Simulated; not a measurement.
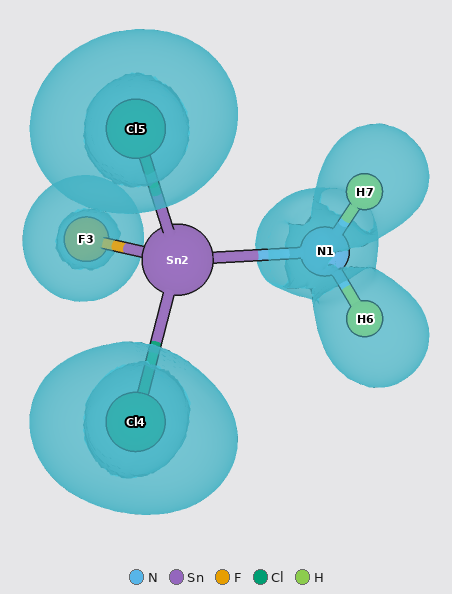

Figure 1: Cl2FH2NSn. Isosurface of the ELF at 0.75 (cyan), seen at a tilt. Only the valence region is drawn (cores and ρ < 0.01 e/Å³ removed).

Geometry: PBE0-D4/def2-TZVP; core potentials replace the inner electrons of Sn.

Theory: RKS PBE0-D4/def2-TZVPP.

Input

```
crystal:
  periodic: [false, false, false]
  atoms:
    - {symbol: N, position_ang: [-0.342702, 0.620896, 1.162296]}
    - {symbol: Sn, position_ang: [0.288305, -0.404703, -0.420699]}
    - {symbol: F, position_ang: [1.573711, -1.684235, 0.134362]}
    - {symbol: Cl, position_ang: [-1.387498, -1.636130, -1.390763]}
    - {symbol: Cl, position_ang: [1.392041, 0.910829, -1.943233]}
    - {symbol: H, position_ang: [-1.338324, 0.517757, 1.316624]}
    - {symbol: H, position_ang: [-0.124333, 1.607586, 1.095713]}
basis:
  gaussian: {orbitals: def2-TZVPP}
hamiltonian: {xc: pbe0, dispersion: d4}
output: {orbitals: {seedname: orbitals}}
```

Launched as:

```sh
dft run in.yaml --threads 4 --pin off --events-out ev --progress --plain --max-ram 10444MiB
```

Question: Where are the electrons localised?

Answer: At this value the surface marks out two regions wrapped around Cl (the valence shell of each), one region wrapped around F (its valence shell) and one joined region spread over several atoms (H, N), in which their bonds and any lone pairs are merged.

Values along some short contacts:
Sn–F (1.90 Å): the ELF peaks at about 0.80 in the valence shell of F, 0.5 Å from its nucleus, and drops to about 0.15 between the two atoms. Sn–N (1.99 Å): the ELF peaks at about 0.85 in the valence shell of N, 0.6 Å from its nucleus, and drops to about 0.20 between the two atoms.

Timing: the PBE0-D4/def2-TZVPP single point behind this (7 atoms in its input) took 3.5 s (wall time) on 4 threads of Arm Neoverse V1. The host was shared with other jobs. The program was a development build.
